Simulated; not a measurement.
System: CaSe, space group I-4m2, 2 atoms in the cell, zincblende type, biaxial (xy) strain +4.0%.

```
Ca Se
1.0
     0.00000    3.41206    3.27956
     3.41206    0.00000    3.27956
     3.41206    3.41206    0.00000
Ca Se
1 1
Cartesian
  0.0000 0.0000 0.0000
  1.7060 1.7060 1.6398
```

DFT, HSE06, plane waves, PAW, no spin polarisation, 4×4×4 k mesh, 420 eV cutoff.

Predict the main features of the density of states.

There is a gap; over the k points computed it is 3.78 eV (indirect; the smallest direct gap is 3.84 eV). The upper group of valence states starts about 1.3 eV under the valence-band top (which lies at −1.9 eV on this axis), with a gap beneath it; it holds about 6 electrons a cell. Within the window shown, the tallest peak of the filled states lies 0.1 eV under the valence-band top, at about 6.6 states per eV and cell.

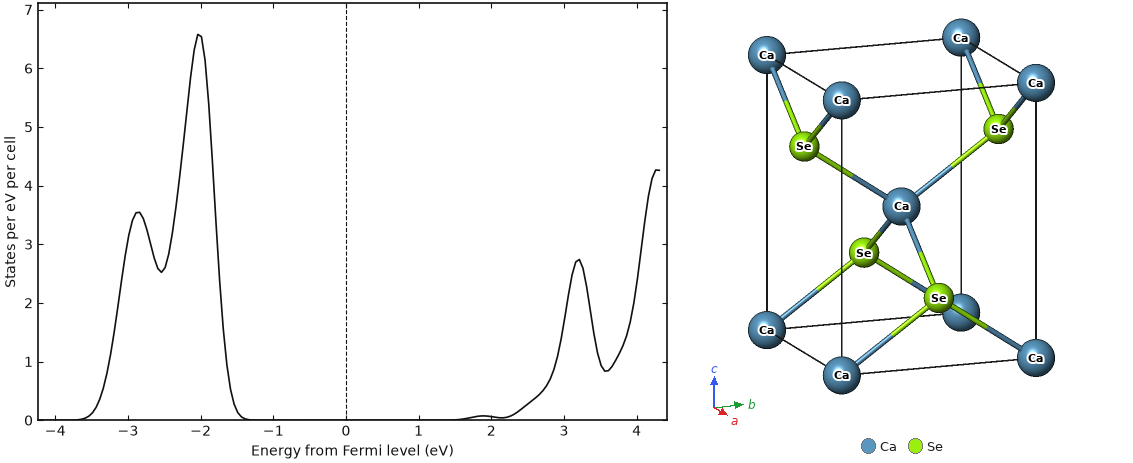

Density of states, beside the structure. Energies are counted from the Fermi level, put mid-gap where there is a gap. The curve is built from the levels of the k mesh with Gaussians 0.4 eV wide, which also blur the band edges.

Run time: the HSE06 single point behind this (2 atoms in its input) took 18 s (wall time) on 4 threads (processor not recorded). Launch command: `dft run input.yaml --threads 4 --pin off --max-ram 3686MiB --backend cpu --events-out ev --progress --plain --runs-dir out`. The program was a development build.
